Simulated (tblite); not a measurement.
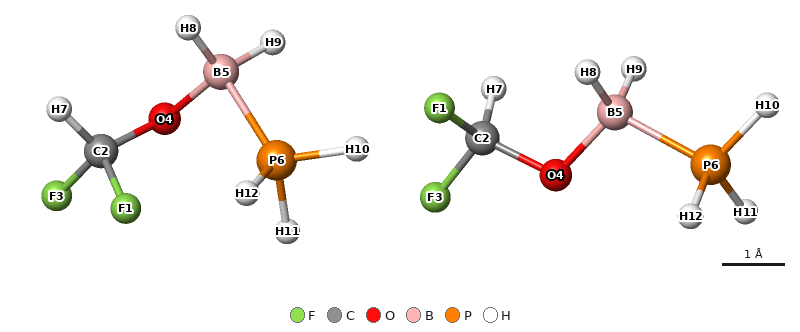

Two geometries of CH6BF2OP, drawn at one scale. One is the start of a relaxation, the other its converged end. A ball-and-stick model, seen at a tilt.

All numbers below come from tblite, GFN2-xTB geometry optimisation, gas phase. 

Question: Which one is relaxed?

Answer: The left one is the relaxed one. The largest move after the best rigid fit is that of F1, 2.17 Å. Largest moves by element: F 2.17 Å, H 1.60 Å, O 1.25 Å, B 0.80 Å, P 0.56 Å, C 0.42 Å. Some distances before and after: B5–P6 1.889 → 2.004 Å, C2–O4 1.413 → 1.303 Å, C2–F3 1.374 → 1.344 Å, F1–C2 1.390 → 1.417 Å. Among the angles between lasting bonds that change: B5–P6–H12 109.2° → 124.4°, H10–P6–H12 109.2° → 98.0°, H10–P6–H11 109.7° → 98.6°. Among other motions, groups turn about O4–B5 by about 105°, B5–P6 by about 25°. The energy falls by 78.2 kJ/mol in 169 geometry steps. Cost: 1.3 s on 1 thread of Arm Neoverse N1 (shared host).
